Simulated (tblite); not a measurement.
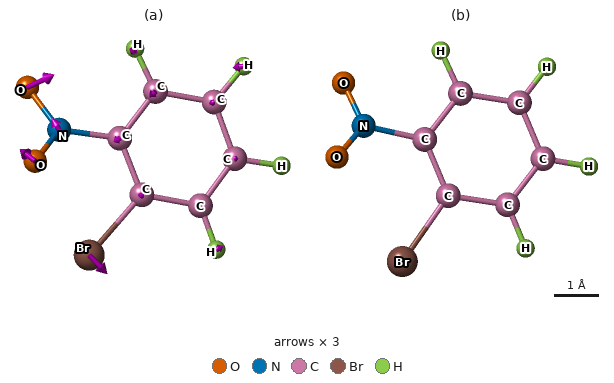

The structure of C$_{6}$H$_{4}$BrNO$_{2}$ before (left) and after (right) a relaxation, at one scale. The purple arrows give the displacements, 3 times their true length.

The picture is a ball-and-stick view, seen at a tilt.

Computed with GFN2-xTB geometry optimisation, gas phase (tblite 0.8.0). 

> Describe what moved and what it gained.

Over 46 geometry steps the energy falls by 0.996 eV. The largest move after the best rigid fit is that of an O atom, 0.26 Å. By element the largest moves are O 0.26 Å, Br 0.20 Å, N 0.11 Å, H 0.09 Å, C 0.07 Å. Among the contacts that change: Br–O 2.503 → 2.824 Å, N–O 1.378 → 1.212 Å, N–O 1.263 → 1.209 Å, C–N 1.418 → 1.445 Å. Among the angles between lasting bonds that change: N–C–C 117.0° → 122.9°, C–C–Br 118.3° → 123.0°, O–N–O 120.8° → 125.1°.

The GFN2-xTB geometry optimisation behind this (14 atoms in its input) took 0.3 s of wall time on one thread of Intel Xeon 6975P-C, with a peak memory of 0.18 GiB. The host was shared with other jobs, which can slow a run.
